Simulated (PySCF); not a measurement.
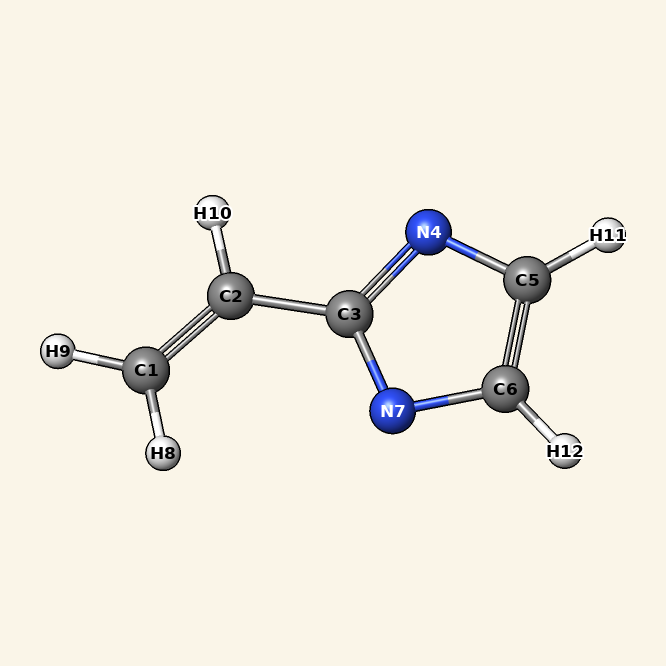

The species has charge −1 and is a spin singlet. The geometry was computed by an optimisation with GFN2-xTB. No frequency run is at hand to confirm it as a minimum. Properties computed with B3LYP/pcJ-1 indirect spin-spin coupling, non-relativistic, gas phase (PySCF 2.14.0). Isotopes: 13C, 1H, 15N.

Give the spin–spin coupling constants of these pairs, with the number of bonds between them: C3/N4, N4/C5, C6/N7, C2/N4, N4/N7, N4/H11, N4/C6, C5/N7, C1/N7, C1/N4, N4/H10.

```csv
pair,bonds apart,J (Hz)
"C3, N4",1,0.6
"N4, C5",1,−0.7
"C6, N7",1,−0.6
"C2, N4",2,−11.6
"N4, N7",2,−2.3
"N4, H11",2,−11.3
"N4, C6",2,0.7
"C5, N7",2,0.7
"C1, N7",3,−3.4
"C1, N4",3,−4.0
"N4, H10",3,−1.6
```

Cost: the B3LYP/pcJ-1 indirect spin-spin coupling run behind this (12 atoms in its input) took 40 s of wall time on one thread of Arm Neoverse V1, with a peak memory of 0.94 GiB. The host was shared with other jobs.
